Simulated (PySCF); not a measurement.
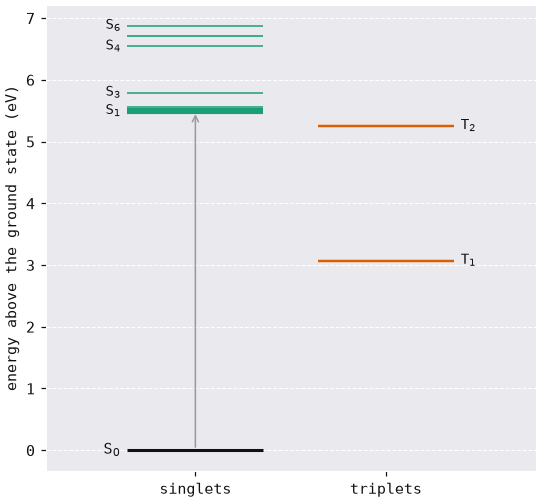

State diagram of C₄H₂N₂ (fumaronitrile), SMILES N#C/C=C/C#N. Vertical TDDFT excitations, PBE0/def2-SVPD with PySCF 2.14.0, at a GFN2-xTB geometry (no frequency check), gas phase. Triplets in the Tamm-Dancoff approximation; only the lowest 6 singlets and 2 triplets were computed. Thicker singlet lines are brighter; the arrow marks the brightest.

What character does the calculation give T1?

Mainly HOMO → LUMO (96 %).

How many of the triplet levels drawn lie below S1?

2 of 2 (T1 3.07 eV, T2 5.25 eV; S1 5.50 eV).

What are the energy, strength and character of the state that the arrow marks?

S1 at 5.50 eV (226 nm), f = 0.523, mainly HOMO → LUMO (93 %).

Known limits of this run: the tight-binding geometry is rougher than a DFT one and adds to the error; core orbitals are frozen in the response.

Run time: the TDDFT PBE0/def2-SVPD run behind this (8 atoms in its input) took 9.3 s on one thread of Arm Neoverse V2, with a peak memory of 0.57 GiB. The host was shared with other jobs, which can slow a run.
